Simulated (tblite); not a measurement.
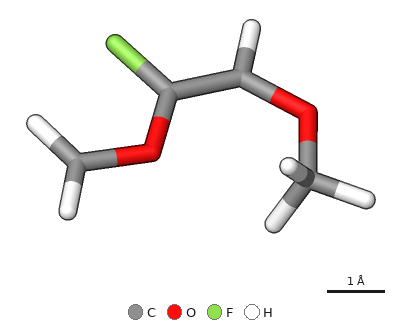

C₄H₆FO₂ (multiplicity 2), before the relaxation. A stick model, seen from a free direction.

These are results of tblite, GFN2-xTB geometry optimisation, gas phase, not measurements.

```xyz
13

C     2.1623   -0.6681   -0.8026
O     0.8857   -0.3720   -0.4075
C     0.6919    0.7512    0.3691
F     1.7297    1.5560    0.6865
C    -0.5271    1.1287    0.8235
O    -1.7732    0.5788    0.6739
C    -1.8888   -0.6184   -0.0786
H     2.2385   -1.5572   -1.3877
H     2.9651   -0.0150   -0.5197
H    -0.6218    2.0310    1.4163
H    -2.9483   -0.9107   -0.0789
H    -1.5886   -0.4700   -1.1130
H    -1.3298   -1.4338    0.4010
```

### Predict the outcome.

C3 moves most after the best rigid fit: 0.062 Å. Largest moves by element: C 0.062 Å, F 0.056 Å, O 0.047 Å, H 0.043 Å. Among the contacts that change: O2–C3 1.379 → 1.326 Å, C1–O2 1.369 → 1.350 Å, C7–H11 1.099 → 1.089 Å, C3–F4 1.351 → 1.361 Å. Bond angles that change, for instance: O2–C3–C5 122.8° → 128.2°, O2–C3–F4 120.6° → 115.5°, C1–O2–C3 118.0° → 122.8°. After 18 geometry steps the energy has fallen by 13.5 kJ/mol.

The structure at the end:

```xyz
13

C     2.1634   -0.6472   -0.7907
O     0.9132   -0.3418   -0.3841
C     0.6376    0.7264    0.3521
F     1.7049    1.5086    0.6703
C    -0.5588    1.1293    0.8207
O    -1.7840    0.5708    0.6742
C    -1.8917   -0.6215   -0.0725
H     2.2254   -1.5380   -1.3761
H     3.0013   -0.0316   -0.5368
H    -0.5955    2.0317    1.4091
H    -2.9490   -0.8811   -0.0593
H    -1.5617   -0.4767   -1.1043
H    -1.3095   -1.4285    0.3797
```

The end point in the same view:

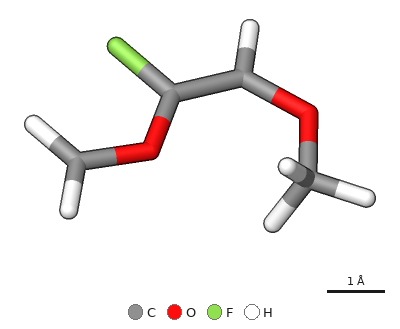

Timing: the GFN2-xTB geometry optimisation behind this (13 atoms in its input) took 0.13 s (wall time) on one thread of Arm Neoverse N1, with a peak memory of 0.18 GiB. The host was shared with other jobs, which can slow a run.
